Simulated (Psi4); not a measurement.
# BHOF2 (difluorohydroxyborane) at PBE/def2-SVPD

Aim: the vertical ionisation energy of BHOF2 (difluorohydroxyborane) at PBE/def2-SVPD, from 2 runs. 

Program for the calculation: Psi4 1.11.

16 further runs of the same task are left out: 14 that didn't finish, 2 set aside as unsound or not needed.

### 1 The system as given

BHOF2: 5 atoms, total charge 0, spin state singlet. As SMILES, `OB(F)F`. The shape is that of a PBE0-D4/def2-TZVP optimisation.

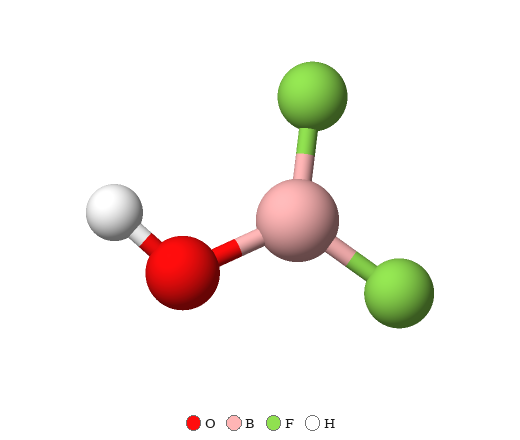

Viewed from a chosen angle; oxygen red, boron pink, fluorine green, hydrogen white.

### 2 Energy and gradient at PBE/def2-SVPD

Input file bf2ho.py:

```python
import psi4

psi4.set_memory(2200000000)
psi4.set_num_threads(1)
psi4.set_output_file('bf2ho.out', False)

mol = psi4.geometry("""
0 1
O
B 1 1.345398
F 2 1.317024 1 119.47341
F 2 1.327459 3 118.28701 1 179.99915
H 1 0.960066 2 113.46811 3 -179.99792
symmetry c1
no_reorient
no_com
""")

psi4.set_options({
    'basis': 'def2-SVPD',
    'reference': 'rks',
    'puream': True,
    'e_convergence': 1e-09,
    'd_convergence': 1e-08,
    'scf_type': 'pk',
    'dft_radial_points': 99,
    'dft_spherical_points': 590,
})

E, wfn = psi4.gradient("pbe", return_wfn=True)
psi4.oeprop(wfn, "WIBERG_LOWDIN_INDICES", "DIPOLE", "MULLIKEN_CHARGES", title="PBE")
print('gradient / Eh bohr^-1')
print(E.np.round(6))
print(f'energy = {wfn.energy():.10f} Eh')
for k, v in sorted(psi4.core.scalar_variables().items()):
    print(f'{k:45s} {v:18.10f}')
```

On the command line:

```console
$ python bf2ho.py
```

bf2ho.out:

```text
[...]
  Running in c1 symmetry.
[...]
  Nuclear repulsion =  112.725604400743080
[...]
  Multiplicity = 1
[...]
  Nalpha       = 16
  Nbeta        = 16
[...]
    Number of basis functions: 97
[...]
   @RKS iter   1:  -299.77677024829251   -1.72728e-01   8.64297e-03 DIIS/ADIIS
[...]
   @RKS iter  11:  -300.02704906831173   -7.61702e-12   7.91925e-09 DIIS
[...]
    Orbital Energies [Eh]
    ---------------------
    Doubly Occupied:
       1A    -24.294562     2A    -24.289662     3A    -18.811238
       4A     -6.644135     5A     -1.130049     6A     -1.101234
       7A     -0.965886     8A     -0.554075     9A     -0.513070
      10A     -0.483969    11A     -0.449541    12A     -0.411117
      13A     -0.388870    14A     -0.375025    15A     -0.346840
      16A     -0.334053
[...]
  @RKS Final Energy:  -300.02704906831173
   => Energetics <=
    Nuclear Repulsion Energy =            112.7256044007430802
    One-Electron Energy =                -639.2964045253874019
    Two-Electron Energy =                 260.2158064080383610
    DFT Exchange-Correlation Energy =     -33.6720553517058150
    Empirical Dispersion Energy =           0.0000000000000000
    VV10 Nonlocal Energy =                  0.0000000000000000
    Total Energy =                       -300.0270490683117259
[...]
  -Total Gradient:
     Atom            X                  Y                   Z
    ------   -----------------  -----------------  -----------------
       1       -0.000001084056     0.009806655015     0.005316676403
       2        0.000001446752    -0.000162219889     0.006195056938
       3       -0.000000186195     0.014637734830    -0.007946110343
       4       -0.000000543077    -0.014119200712    -0.009008412952
       5        0.000000359694    -0.010176843452     0.005475888093
[...]
 Multipole Moments:
 ------------------------------------------------------------------------------------
     Multipole            Electronic (a.u.)      Nuclear  (a.u.)        Total (a.u.)
 ------------------------------------------------------------------------------------
 L = 1.  Multiply by 2.5417464519 to convert [e a0] to [Debye]
 Dipole X            :         -0.0000091            0.0000378            0.0000287
 Dipole Y            :         -0.2823980            0.8605478            0.5781498
 Dipole Z            :          2.3302724           -2.8334913           -0.5032189
 Magnitude           :                                                    0.7664766
[...]
  Mulliken Charges: (a.u.)
   Center  Symbol    Alpha    Beta     Spin     Total
       1     O     4.13504  4.13504  0.00000 -0.27007
       2     B     2.10617  2.10617  0.00000  0.78766
       3     F     4.65325  4.65325  0.00000 -0.30650
       4     F     4.66410  4.66410  0.00000 -0.32820
       5     H     0.44144  0.44144  0.00000  0.11711
   Total alpha = 16.00000, Total beta = 16.00000, Total charge = -0.00000
  Wiberg Bond Indices using Orthogonal Lowdin Orbitals:
[...]
```

The script printed:

```text
gradient / Eh bohr^-1
[[-1.0000e-06  9.8070e-03  5.3170e-03]
 [ 1.0000e-06 -1.6200e-04  6.1950e-03]
 [-0.0000e+00  1.4638e-02 -7.9460e-03]
 [-1.0000e-06 -1.4119e-02 -9.0080e-03]
 [ 0.0000e+00 -1.0177e-02  5.4760e-03]]
energy = -300.0270490683 Eh
CURRENT ENERGY                                   -300.0270490683
CURRENT REFERENCE ENERGY                         -300.0270490683
DD SOLVATION ENERGY                                 0.0000000000
DFT FUNCTIONAL TOTAL ENERGY                      -300.0270490683
DFT TOTAL ENERGY                                 -300.0270490683
DFT VV10 ENERGY                                     0.0000000000
DFT XC ENERGY                                     -33.6720553517
GRID ELECTRONS ALPHA                               16.0000001887
GRID ELECTRONS BETA                                16.0000001887
GRID ELECTRONS TOTAL                               32.0000003774
NUCLEAR REPULSION ENERGY                          112.7256044007
ONE-ELECTRON ENERGY                              -639.2964045254
PCM POLARIZATION ENERGY                             0.0000000000
PE ENERGY                                           0.0000000000
SCF ITERATION ENERGY                             -300.0270490683
SCF ITERATIONS                                     11.0000000000
SCF TOTAL ENERGY                                 -300.0270490683
TWO-ELECTRON ENERGY                               260.2158064080
XC GRID RADIAL POINTS                              99.0000000000
XC GRID SPHERICAL POINTS                          590.0000000000
XC GRID TOTAL POINTS                           283252.0000000000
```

Wall time 12 s (1 thread of Intel Xeon 6975P-C (Granite Rapids), shared host); peak memory 1.1 GiB.

### 3 The doublet cation

Input file bf2ho.dat:

```
memory 2200 mb

molecule {
  1 2
  O      0.038630     1.000750     0.174310
  B      0.105760    -0.342460     0.137210
  F      0.731030    -0.986880     1.100700
  F     -0.439530    -1.051930    -0.843330
  H     -0.435890     1.380520    -0.568880
  units angstrom
  symmetry c1
  no_reorient
  no_com
}

set reference uks
set puream true
set e_convergence 1e-09
set d_convergence 1e-08
set scf_type pk
set dft_radial_points 99
set dft_spherical_points 590
set maxiter 100

e_tot, wfn = gradient('pbe/def2-SVPD', return_wfn=True)
oeprop(wfn, 'QUADRUPOLE', 'MULLIKEN_CHARGES', 'WIBERG_LOWDIN_INDICES', title='PBE')
```

On the command line:

```console
$ psi4 -n 1 bf2ho.dat bf2ho.out
```

bf2ho.out:

```text
[...]
  Running in c1 symmetry.
[...]
  Nuclear repulsion =  112.725598717264262
[...]
  Multiplicity = 2
[...]
  Nalpha       = 16
  Nbeta        = 15
[...]
    Number of basis functions: 97
[...]
   @UKS iter   1:  -299.31984400025897    2.84198e-01   7.18239e-03 ADIIS/DIIS
[...]
   @UKS iter  36:  -299.53195045458295   -2.50679e-11   9.24049e-09 DIIS
[...]
   @S^2 Observed:                7.533808306E-01
[...]
    Orbital Energies [Eh]
    ---------------------
    Alpha Occupied:
       1A    -24.617296     2A    -24.609462     3A    -19.202761
       4A     -6.966119     5A     -1.440624     6A     -1.411166
       7A     -1.336307     8A     -0.894662     9A     -0.813142
      10A     -0.791456    11A     -0.766755    12A     -0.730894
      13A     -0.706707    14A     -0.696270    15A     -0.685302
      16A     -0.670252
    Alpha Virtual:
      17A     -0.296595    18A     -0.261470    19A     -0.196037
      20A     -0.120946    21A     -0.113889    22A     -0.095819
      23A     -0.078679    24A     -0.063230    25A     -0.049940
[...]
  @UKS Final Energy:  -299.53195045458295
   => Energetics <=
    Nuclear Repulsion Energy =            112.7255987172642619
    One-Electron Energy =                -628.9941985815003136
    Two-Electron Energy =                 250.0029106817676450
    DFT Exchange-Correlation Energy =     -33.2662612721144981
    Empirical Dispersion Energy =           0.0000000000000000
    VV10 Nonlocal Energy =                  0.0000000000000000
    Total Energy =                       -299.5319504545829545
[...]
  -Total Gradient:
     Atom            X                  Y                   Z
    ------   -----------------  -----------------  -----------------
       1       -0.024861664293    -0.026520414484    -0.010040635962
       2        0.001694278805     0.053454545066    -0.006707606585
       3       -0.001669999075     0.000583629507    -0.009343629499
       4       -0.002719489992    -0.002701472885     0.007270990772
       5        0.027566395510    -0.024849547392     0.018832031085
[...]
 Multipole Moments:
 ------------------------------------------------------------------------------------
     Multipole            Electronic (a.u.)      Nuclear  (a.u.)        Total (a.u.)
 ------------------------------------------------------------------------------------
 L = 1.  Multiply by 2.5417464519 to convert [e a0] to [Debye]
 Dipole X            :         -5.9717401            5.7172719           -0.2544682
 Dipole Y            :         20.7408840          -20.1729587            0.5679253
 Dipole Z            :         -7.5137740            7.2338338           -0.2799402
 Magnitude           :                                                    0.6823926
 L = 2.  Multiply by 1.3450342976 to convert [e a0^2] to [Debye ang]
 Quadrupole XX       :        -37.1699673           24.3053369          -12.8646303
 Quadrupole XY       :          8.7322996          -10.0180252           -1.2857256
[...]
  Mulliken Charges: (a.u.)
   Center  Symbol    Alpha    Beta     Spin     Total
       1     O     4.29302  3.67415  0.61888  0.03283
       2     B     2.01617  2.07107 -0.05490  0.91276
       3     F     4.65438  4.42938  0.22500 -0.08376
       4     F     4.66454  4.43846  0.22608 -0.10300
       5     H     0.37189  0.38695 -0.01506  0.24116
   Total alpha = 16.00000, Total beta = 15.00000, Total charge =  1.00000
  Wiberg Bond Indices using Orthogonal Lowdin Orbitals:
  Total Bond Index:
[...]
```

It took 37 s on 1 thread of Intel Xeon 6975P-C (Granite Rapids), shared host; peak memory 1.1 GiB.

### 4 Summary of results

At PBE/def2-SVPD:

| quantity | value |
| --- | --- |
| singlet BHOF2: total energy | -300.02705 Eh |
| singlet BHOF2: dipole moment | 1.95 D |
| singlet BHOF2: HOMO energy | -9.09 eV |
| singlet BHOF2: LUMO energy | -0.88 eV |
| singlet BHOF2: HOMO–LUMO gap | 8.21 eV |
| singlet BHOF2: largest force on an atom | 0.861 eV/Å |
| doublet cation: total energy | -299.53195 Eh |
| doublet cation: HOMO energy (highest over α and β) | -17.77 eV |
| doublet cation: LUMO energy (lowest over α and β) | -17.69 eV |
| doublet cation: ⟨S²⟩ | 0.753 |
| doublet cation: largest force on an atom | 2.772 eV/Å |
| vertical ionisation energy (to the doublet cation) | 13.472 eV |

In words: Removing an electron at fixed nuclei costs 13.47 eV (311 kcal/mol). The largest force (singlet BHOF2) is 0.86 eV/Å: the shape isn't a stationary point for this species at this level. −ε(HOMO) before ionisation, 9.09 eV, is 4.38 eV below this ionisation energy. Mulliken charges (singlet BHOF2) run from -0.33 on F4 to +0.79 on B2; in a basis this large or diffuse they mean little. Mulliken charges (doublet cation) run from -0.10 on F4 to +0.91 on B2; in a basis this large or diffuse they mean little.
